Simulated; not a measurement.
Molecular dynamics, with input and output: BSiNH₇OF (part 1 of 3)

BSiNH₇OF, computed with RHF/6-31G*.

It belongs to a series of runs on one base structure; here: dynamics from the highest image of the converged band. Figures and captions count atoms from 1; the log counts them from 0 in places.

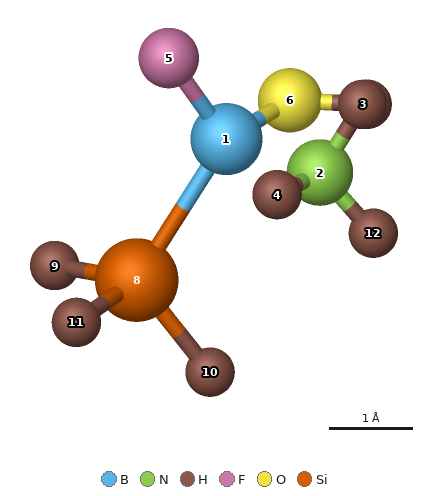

*The structure as given in the input (ball-and-stick view, seen at a tilt; atoms are numbered from 1 in the order of the input).*

Bond lengths as drawn: B–F 1.38 Å, B–O 1.41 Å, B–Si 2.07 Å, H–N 1.01 Å, H–O 0.94 Å and H–Si 1.48 to 1.49 Å.

Input:
```yaml
crystal:
  periodic: [false, false, false]
  atoms:
    - { symbol: B, position_ang: [-0.287075, 0.482028, 0.188541] }
    - { symbol: "N", position_ang: [0.257853, -0.219021, 1.715769] }
    - { symbol: H, position_ang: [0.372926, -1.211541, 1.589326] }
    - { symbol: H, position_ang: [1.164616, 0.155423, 1.936457] }
    - { symbol: F, position_ang: [0.770105, 0.088566, -0.601369] }
    - { symbol: O, position_ang: [-1.508281, -0.1517, -0.131456] }
    - { symbol: H, position_ang: [-1.892994, -0.740399, 0.495948] }
    - { symbol: Si, position_ang: [-0.418744, 2.527358, 0.487915] }
    - { symbol: H, position_ang: [-0.881941, 3.264325, -0.710223] }
    - { symbol: H, position_ang: [-1.374437, 2.847254, 1.58886] }
    - { symbol: H, position_ang: [0.872086, 3.14544, 0.908137] }
    - { symbol: H, position_ang: [-0.341812, -0.061434, 2.507495] }
basis:
  gaussian: { orbitals: "6-31G*" }
hamiltonian:
  xc: hf
md:
  timestep: 0.5
  n_steps: 200
  ensemble: nve
  temperature: 100.0
  initial_velocities: maxwell_boltzmann
  seed: 8707
```

Hardware: 1 thread of Arm Neoverse V2, 24 GiB of memory available, shared host.

Launch command:
```bash
dft run input.yaml --threads 1 --pin off --max-ram 2048MiB --backend cpu --events-out ev --progress --plain --runs-dir out
```

The program's output:
```
Engine: dft, aarch64-unknown-linux-gnu
Functional definition: HF
  exchange = exact_x
  correlation = 0
1011 factors; integrals over basis functions are off by at most 6.1e-4 eV
mean field evaluation 1: about -14867.2212 eV, gradient 4.2e1 eV
mean field evaluation 2: about -14867.2937 eV, gradient 4.2e1 eV
mean field evaluation 4: about -14871.1402 eV, gradient 3.5e0 eV
mean field evaluation 8: about -14871.1885 eV, gradient 2.6e-1 eV
mean field -14871.18880852 eV, -546.5061086595 hartree, gradient 2.8e-5 eV, S^2 0.000000; 0 other end points of the search recorded, 0 dependent functions left out
the calculation of the forces begins
reference -14871.18880852 eV, -546.5061086595 hartree; 25, 25 occupied and 68, 68 virtual orbitals, 1011 factors
md step     0: t =     0.00 fs  T =   100.0 K  F+E_penalty+E_count = -14871.18880852 eV  E_kin = 0.129260 eV  conserved = -14871.05954853 eV  (34 SCF iters)
these checks for a lower state are left out or cut short: starts, cluster_reference, orbital_swaps, neighbouring_geometries, increment
1011 factors; integrals over basis functions are off by at most 6.1e-4 eV
mean field evaluation 16: about -14871.1839 eV, gradient 3.6e-1 eV
mean field -14871.18419529 eV, -546.5059391262 hartree, gradient 2.5e-5 eV, S^2 0.000000; 0 other end points of the search recorded, 0 dependent functions left out
the calculation of the forces begins
reference -14871.18419529 eV, -546.5059391262 hartree; 25, 25 occupied and 68, 68 virtual orbitals, 1011 factors
md step     1: t =     0.50 fs  T =    96.6 K  F+E_penalty+E_count = -14871.18419529 eV  E_kin = 0.124828 eV  conserved = -14871.05936707 eV  (32 SCF iters)
[... from here on the SCF iterations and repeated set-up lines of each step are left out, up to the last step ...]
md step     2: t =     1.00 fs  T =    88.0 K  F+E_penalty+E_count = -14871.17281303 eV  E_kin = 0.113786 eV  conserved = -14871.05902745 eV  (25 SCF iters)
md step     3: t =     1.50 fs  T =    78.2 K  F+E_penalty+E_count = -14871.15982464 eV  E_kin = 0.101119 eV  conserved = -14871.05870605 eV  (26 SCF iters)
md step     4: t =     2.00 fs  T =    70.9 K  F+E_penalty+E_count = -14871.15022240 eV  E_kin = 0.091690 eV  conserved = -14871.05853271 eV  (25 SCF iters)
md step     5: t =     2.50 fs  T =    68.2 K  F+E_penalty+E_count = -14871.14672962 eV  E_kin = 0.088166 eV  conserved = -14871.05856357 eV  (25 SCF iters)
md step     6: t =     3.00 fs  T =    69.7 K  F+E_penalty+E_count = -14871.14887331 eV  E_kin = 0.090096 eV  conserved = -14871.05877754 eV  (25 SCF iters)
md step     7: t =     3.50 fs  T =    72.9 K  F+E_penalty+E_count = -14871.15333530 eV  E_kin = 0.094258 eV  conserved = -14871.05907730 eV  (25 SCF iters)
md step     8: t =     4.00 fs  T =    74.5 K  F+E_penalty+E_count = -14871.15554091 eV  E_kin = 0.096236 eV  conserved = -14871.05930456 eV  (25 SCF iters)
md step     9: t =     4.50 fs  T =    71.8 K  F+E_penalty+E_count = -14871.15215815 eV  E_kin = 0.092858 eV  conserved = -14871.05929965 eV  (25 SCF iters)
md step    10: t =     5.00 fs  T =    65.4 K  F+E_penalty+E_count = -14871.14349342 eV  E_kin = 0.084477 eV  conserved = -14871.05901619 eV  (25 SCF iters)
md step    11: t =     5.50 fs  T =    58.4 K  F+E_penalty+E_count = -14871.13404259 eV  E_kin = 0.075426 eV  conserved = -14871.05861625 eV  (25 SCF iters)
md step    12: t =     6.00 fs  T =    55.3 K  F+E_penalty+E_count = -14871.12991770 eV  E_kin = 0.071516 eV  conserved = -14871.05840220 eV  (25 SCF iters)
md step    13: t =     6.50 fs  T =    58.6 K  F+E_penalty+E_count = -14871.13433318 eV  E_kin = 0.075771 eV  conserved = -14871.05856235 eV  (25 SCF iters)
md step    14: t =     7.00 fs  T =    66.4 K  F+E_penalty+E_count = -14871.14485293 eV  E_kin = 0.085869 eV  conserved = -14871.05898410 eV  (26 SCF iters)
md step    15: t =     7.50 fs  T =    74.0 K  F+E_penalty+E_count = -14871.15503618 eV  E_kin = 0.095672 eV  conserved = -14871.05936394 eV  (25 SCF iters)
md step    16: t =     8.00 fs  T =    76.9 K  F+E_penalty+E_count = -14871.15893433 eV  E_kin = 0.099458 eV  conserved = -14871.05947631 eV  (25 SCF iters)
md step    17: t =     8.50 fs  T =    73.7 K  F+E_penalty+E_count = -14871.15457963 eV  E_kin = 0.095273 eV  conserved = -14871.05930687 eV  (25 SCF iters)
md step    18: t =     9.00 fs  T =    66.1 K  F+E_penalty+E_count = -14871.14437586 eV  E_kin = 0.085385 eV  conserved = -14871.05899072 eV  (25 SCF iters)
md step    19: t =     9.50 fs  T =    57.6 K  F+E_penalty+E_count = -14871.13312126 eV  E_kin = 0.074427 eV  conserved = -14871.05869405 eV  (26 SCF iters)
md step    20: t =    10.00 fs  T =    51.7 K  F+E_penalty+E_count = -14871.12541819 eV  E_kin = 0.066880 eV  conserved = -14871.05853860 eV  (25 SCF iters)
md step    21: t =    10.50 fs  T =    50.4 K  F+E_penalty+E_count = -14871.12370103 eV  E_kin = 0.065123 eV  conserved = -14871.05857787 eV  (25 SCF iters)
md step    22: t =    11.00 fs  T =    53.0 K  F+E_penalty+E_count = -14871.12735515 eV  E_kin = 0.068562 eV  conserved = -14871.05879276 eV  (26 SCF iters)
md step    23: t =    11.50 fs  T =    57.2 K  F+E_penalty+E_count = -14871.13304067 eV  E_kin = 0.073951 eV  conserved = -14871.05909013 eV  (25 SCF iters)
md step    24: t =    12.00 fs  T =    59.5 K  F+E_penalty+E_count = -14871.13621636 eV  E_kin = 0.076901 eV  conserved = -14871.05931534 eV  (25 SCF iters)
md step    25: t =    12.50 fs  T =    57.5 K  F+E_penalty+E_count = -14871.13357850 eV  E_kin = 0.074268 eV  conserved = -14871.05931061 eV  (32 SCF iters)
md step    26: t =    13.00 fs  T =    51.4 K  F+E_penalty+E_count = -14871.12542573 eV  E_kin = 0.066397 eV  conserved = -14871.05902846 eV  (35 SCF iters)
md step    27: t =    13.50 fs  T =    44.6 K  F+E_penalty+E_count = -14871.11622376 eV  E_kin = 0.057596 eV  conserved = -14871.05862792 eV  (25 SCF iters)
md step    28: t =    14.00 fs  T =    41.5 K  F+E_penalty+E_count = -14871.11208825 eV  E_kin = 0.053682 eV  conserved = -14871.05840612 eV  (25 SCF iters)
md step    29: t =    14.50 fs  T =    44.7 K  F+E_penalty+E_count = -14871.11635455 eV  E_kin = 0.057806 eV  conserved = -14871.05854836 eV  (25 SCF iters)
md step    30: t =    15.00 fs  T =    52.6 K  F+E_penalty+E_count = -14871.12687439 eV  E_kin = 0.067929 eV  conserved = -14871.05894491 eV  (26 SCF iters)
md step    31: t =    15.50 fs  T =    60.6 K  F+E_penalty+E_count = -14871.13761801 eV  E_kin = 0.078317 eV  conserved = -14871.05930114 eV  (24 SCF iters)
md step    32: t =    16.00 fs  T =    64.7 K  F+E_penalty+E_count = -14871.14303638 eV  E_kin = 0.083636 eV  conserved = -14871.05940086 eV  (25 SCF iters)
md step    33: t =    16.50 fs  T =    63.6 K  F+E_penalty+E_count = -14871.14139905 eV  E_kin = 0.082164 eV  conserved = -14871.05923497 eV  (25 SCF iters)
md step    34: t =    17.00 fs  T =    58.9 K  F+E_penalty+E_count = -14871.13509392 eV  E_kin = 0.076156 eV  conserved = -14871.05893824 eV  (25 SCF iters)
md step    35: t =    17.50 fs  T =    54.1 K  F+E_penalty+E_count = -14871.12864981 eV  E_kin = 0.069979 eV  conserved = -14871.05867109 eV  (26 SCF iters)
md step    36: t =    18.00 fs  T =    52.4 K  F+E_penalty+E_count = -14871.12622935 eV  E_kin = 0.067682 eV  conserved = -14871.05854711 eV  (26 SCF iters)
md step    37: t =    18.50 fs  T =    55.1 K  F+E_penalty+E_count = -14871.12978556 eV  E_kin = 0.071174 eV  conserved = -14871.05861109 eV  (26 SCF iters)
md step    38: t =    19.00 fs  T =    61.5 K  F+E_penalty+E_count = -14871.13831171 eV  E_kin = 0.079473 eV  conserved = -14871.05883828 eV  (26 SCF iters)
md step    39: t =    19.50 fs  T =    68.9 K  F+E_penalty+E_count = -14871.14824798 eV  E_kin = 0.089113 eV  conserved = -14871.05913503 eV  (25 SCF iters)
md step    40: t =    20.00 fs  T =    74.0 K  F+E_penalty+E_count = -14871.15500977 eV  E_kin = 0.095659 eV  conserved = -14871.05935126 eV  (32 SCF iters)
md step    41: t =    20.50 fs  T =    74.3 K  F+E_penalty+E_count = -14871.15535657 eV  E_kin = 0.096021 eV  conserved = -14871.05933566 eV  (32 SCF iters)
md step    42: t =    21.00 fs  T =    70.1 K  F+E_penalty+E_count = -14871.14966290 eV  E_kin = 0.090618 eV  conserved = -14871.05904464 eV  (32 SCF iters)
md step    43: t =    21.50 fs  T =    64.8 K  F+E_penalty+E_count = -14871.14244135 eV  E_kin = 0.083807 eV  conserved = -14871.05863475 eV  (25 SCF iters)
md step    44: t =    22.00 fs  T =    63.0 K  F+E_penalty+E_count = -14871.13988392 eV  E_kin = 0.081486 eV  conserved = -14871.05839764 eV  (25 SCF iters)
md step    45: t =    22.50 fs  T =    67.3 K  F+E_penalty+E_count = -14871.14553478 eV  E_kin = 0.087017 eV  conserved = -14871.05851788 eV  (25 SCF iters)
md step    46: t =    23.00 fs  T =    76.4 K  F+E_penalty+E_count = -14871.15761224 eV  E_kin = 0.098720 eV  conserved = -14871.05889269 eV  (25 SCF iters)
md step    47: t =    23.50 fs  T =    86.1 K  F+E_penalty+E_count = -14871.17050956 eV  E_kin = 0.111274 eV  conserved = -14871.05923551 eV  (32 SCF iters)
md step    48: t =    24.00 fs  T =    92.6 K  F+E_penalty+E_count = -14871.17901643 eV  E_kin = 0.119683 eV  conserved = -14871.05933324 eV  (32 SCF iters)
md step    49: t =    24.50 fs  T =    94.7 K  F+E_penalty+E_count = -14871.18157922 eV  E_kin = 0.122404 eV  conserved = -14871.05917482 eV  (32 SCF iters)
md step    50: t =    25.00 fs  T =    94.2 K  F+E_penalty+E_count = -14871.18060183 eV  E_kin = 0.121710 eV  conserved = -14871.05889164 eV  (32 SCF iters)
md step    51: t =    25.50 fs  T =    94.3 K  F+E_penalty+E_count = -14871.18050856 eV  E_kin = 0.121868 eV  conserved = -14871.05864045 eV  (25 SCF iters)
md step    52: t =    26.00 fs  T =    98.1 K  F+E_penalty+E_count = -14871.18529235 eV  E_kin = 0.126762 eV  conserved = -14871.05853004 eV  (36 SCF iters)
md step    53: t =    26.50 fs  T =   106.9 K  F+E_penalty+E_count = -14871.19673779 eV  E_kin = 0.138137 eV  conserved = -14871.05860084 eV  (25 SCF iters)
md step    54: t =    27.00 fs  T =   119.8 K  F+E_penalty+E_count = -14871.21372866 eV  E_kin = 0.154902 eV  conserved = -14871.05882672 eV  (32 SCF iters)
md step    55: t =    27.50 fs  T =   134.3 K  F+E_penalty+E_count = -14871.23265905 eV  E_kin = 0.173540 eV  conserved = -14871.05911909 eV  (32 SCF iters)
md step    56: t =    28.00 fs  T =   146.6 K  F+E_penalty+E_count = -14871.24886330 eV  E_kin = 0.189523 eV  conserved = -14871.05934032 eV  (32 SCF iters)
md step    57: t =    28.50 fs  T =   154.3 K  F+E_penalty+E_count = -14871.25879282 eV  E_kin = 0.199443 eV  conserved = -14871.05934998 eV  (32 SCF iters)
md step    58: t =    29.00 fs  T =   157.1 K  F+E_penalty+E_count = -14871.26215145 eV  E_kin = 0.203054 eV  conserved = -14871.05909770 eV  (32 SCF iters)
md step    59: t =    29.50 fs  T =   157.7 K  F+E_penalty+E_count = -14871.26258277 eV  E_kin = 0.203874 eV  conserved = -14871.05870903 eV  (31 SCF iters)
md step    60: t =    30.00 fs  T =   160.4 K  F+E_penalty+E_count = -14871.26574114 eV  E_kin = 0.207295 eV  conserved = -14871.05844641 eV  (32 SCF iters)
md step    61: t =    30.50 fs  T =   167.8 K  F+E_penalty+E_count = -14871.27545361 eV  E_kin = 0.216947 eV  conserved = -14871.05850638 eV  (31 SCF iters)
md step    62: t =    31.00 fs  T =   179.5 K  F+E_penalty+E_count = -14871.29090913 eV  E_kin = 0.232072 eV  conserved = -14871.05883723 eV  (32 SCF iters)
md step    63: t =    31.50 fs  T =   192.0 K  F+E_penalty+E_count = -14871.30742048 eV  E_kin = 0.248229 eV  conserved = -14871.05919135 eV  (32 SCF iters)
md step    64: t =    32.00 fs  T =   201.7 K  F+E_penalty+E_count = -14871.32001321 eV  E_kin = 0.260665 eV  conserved = -14871.05934802 eV  (31 SCF iters)
md step    65: t =    32.50 fs  T =   206.9 K  F+E_penalty+E_count = -14871.32669180 eV  E_kin = 0.267433 eV  conserved = -14871.05925850 eV  (32 SCF iters)
md step    66: t =    33.00 fs  T =   209.0 K  F+E_penalty+E_count = -14871.32921961 eV  E_kin = 0.270200 eV  conserved = -14871.05902001 eV  (32 SCF iters)
md step    67: t =    33.50 fs  T =   211.1 K  F+E_penalty+E_count = -14871.33167100 eV  E_kin = 0.272897 eV  conserved = -14871.05877382 eV  (32 SCF iters)
md step    68: t =    34.00 fs  T =   216.3 K  F+E_penalty+E_count = -14871.33821790 eV  E_kin = 0.279587 eV  conserved = -14871.05863102 eV  (32 SCF iters)
md step    69: t =    34.50 fs  T =   226.4 K  F+E_penalty+E_count = -14871.35132487 eV  E_kin = 0.292679 eV  conserved = -14871.05864588 eV  (32 SCF iters)
md step    70: t =    35.00 fs  T =   241.4 K  F+E_penalty+E_count = -14871.37082945 eV  E_kin = 0.312014 eV  conserved = -14871.05881562 eV  (32 SCF iters)
md step    71: t =    35.50 fs  T =   259.1 K  F+E_penalty+E_count = -14871.39396102 eV  E_kin = 0.334876 eV  conserved = -14871.05908464 eV  (32 SCF iters)
md step    72: t =    36.00 fs  T =   276.1 K  F+E_penalty+E_count = -14871.41623899 eV  E_kin = 0.356889 eV  conserved = -14871.05934998 eV  (32 SCF iters)
md step    73: t =    36.50 fs  T =   289.1 K  F+E_penalty+E_count = -14871.43312757 eV  E_kin = 0.373644 eV  conserved = -14871.05948339 eV  (32 SCF iters)
md step    74: t =    37.00 fs  T =   296.0 K  F+E_penalty+E_count = -14871.44204661 eV  E_kin = 0.382656 eV  conserved = -14871.05939054 eV  (32 SCF iters)
md step    75: t =    37.50 fs  T =   297.6 K  F+E_penalty+E_count = -14871.44382041 eV  E_kin = 0.384728 eV  conserved = -14871.05909251 eV  (35 SCF iters)
md step    76: t =    38.00 fs  T =   296.8 K  F+E_penalty+E_count = -14871.44237714 eV  E_kin = 0.383617 eV  conserved = -14871.05875999 eV  (32 SCF iters)
md step    77: t =    38.50 fs  T =   296.8 K  F+E_penalty+E_count = -14871.44229197 eV  E_kin = 0.383676 eV  conserved = -14871.05861608 eV  (32 SCF iters)
md step    78: t =    39.00 fs  T =   299.3 K  F+E_penalty+E_count = -14871.44562311 eV  E_kin = 0.386869 eV  conserved = -14871.05875390 eV  (31 SCF iters)
md step    79: t =    39.50 fs  T =   302.9 K  F+E_penalty+E_count = -14871.45060328 eV  E_kin = 0.391550 eV  conserved = -14871.05905320 eV  (31 SCF iters)
md step    80: t =    40.00 fs  T =   304.8 K  F+E_penalty+E_count = -14871.45332283 eV  E_kin = 0.394027 eV  conserved = -14871.05929549 eV  (32 SCF iters)
md step    81: t =    40.50 fs  T =   302.9 K  F+E_penalty+E_count = -14871.45082628 eV  E_kin = 0.391486 eV  conserved = -14871.05934025 eV  (32 SCF iters)
md step    82: t =    41.00 fs  T =   297.0 K  F+E_penalty+E_count = -14871.44313201 eV  E_kin = 0.383939 eV  conserved = -14871.05919335 eV  (32 SCF iters)
md step    83: t =    41.50 fs  T =   289.5 K  F+E_penalty+E_count = -14871.43312428 eV  E_kin = 0.374167 eV  conserved = -14871.05895690 eV  (32 SCF iters)
md step    84: t =    42.00 fs  T =   283.3 K  F+E_penalty+E_count = -14871.42497545 eV  E_kin = 0.366226 eV  conserved = -14871.05874929 eV  (32 SCF iters)
md step    85: t =    42.50 fs  T =   281.3 K  F+E_penalty+E_count = -14871.42227029 eV  E_kin = 0.363614 eV  conserved = -14871.05865613 eV  (31 SCF iters)
md step    86: t =    43.00 fs  T =   284.6 K  F+E_penalty+E_count = -14871.42661469 eV  E_kin = 0.367900 eV  conserved = -14871.05871513 eV  (32 SCF iters)
md step    87: t =    43.50 fs  T =   292.5 K  F+E_penalty+E_count = -14871.43701759 eV  E_kin = 0.378104 eV  conserved = -14871.05891360 eV  (31 SCF iters)
md step    88: t =    44.00 fs  T =   302.4 K  F+E_penalty+E_count = -14871.45010803 eV  E_kin = 0.390921 eV  conserved = -14871.05918746 eV  (32 SCF iters)
md step    89: t =    44.50 fs  T =   310.8 K  F+E_penalty+E_count = -14871.46119807 eV  E_kin = 0.401773 eV  conserved = -14871.05942464 eV  (32 SCF iters)
md step    90: t =    45.00 fs  T =   314.6 K  F+E_penalty+E_count = -14871.46608872 eV  E_kin = 0.406594 eV  conserved = -14871.05949472 eV  (32 SCF iters)
```
